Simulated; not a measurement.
# Does disorder add resistance in series? Pt(111) layers with 75 % Rh

Two lengths of the disordered region are known. What area resistance does the third give?

Set-up. Plane waves with PAW datasets at their recommended cutoffs (420 eV for most), Fermi-Dirac smearing; ballistic transmission by layer matching. The area resistance is RA = A (h/2e²)(1/T − 1/N), with T the zone-mean transmission per spin and N the lead's channels, both averaged over a few energies near the Fermi level; for magnets each spin is taken apart, with h/e², and the two conduct in parallel. Lateral cell 2x2, PBE, a fresh random draw for each length.

The runs, with one result withheld:

| length (Å) | channels N | RA (fΩ m²) |
| --- | --- | --- |
| 9.06 | 6.713 | 0.256 |
| 18.1 | 6.787 | 0.349 |
| 27.2 | 6.793 | ? |

**Fit on the rows shown.**

Ohm's law makes RA linear in the length: the slope is (0.349 − 0.256)/(18.1 − 9.06) = 0.0102 fΩ m² per Å, or 10 µΩ cm. Then 0.349 + 0.0102 × 9.06. Predicted: 0.442 fΩ m².

**The withheld run.**

0.393 fΩ m², so the prediction is 12 % too high. The three lengths together give 7.5 µΩ cm. The two increments are 0.093 and 0.044 fΩ m²; with one draw for each length, their difference can't be told from scatter.

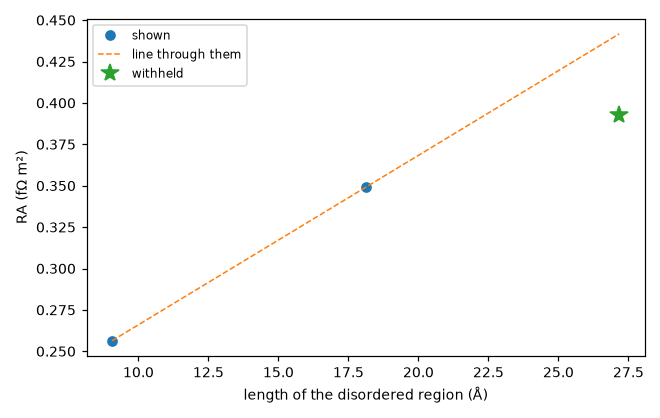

Area resistance against length.

**Limits.** The scatterers repeat sideways with the small cell. The slope is a raw one; a model of isotropic scattering puts it 1.08 times the bulk value over these lengths. Atoms sit unrelaxed on the host's lattice, and the pair may not mix at random in practice. Spin-orbit coupling is left out, which matters for Pt.

Measured cost of this study's runs, whether or not they are used above (SCF and transmission, PBE, k-mesh 5×5×1, cutoff 420 eV), all on 4 threads of Arm Neoverse V1, shared host:

| formula | atoms | wall time |
| --- | --- | --- |
| Pt7Rh3 | 40 | 7.4 min |
| Pt4Rh3 | 56 | 16 min |
| PtRh | 72 | 27 min |
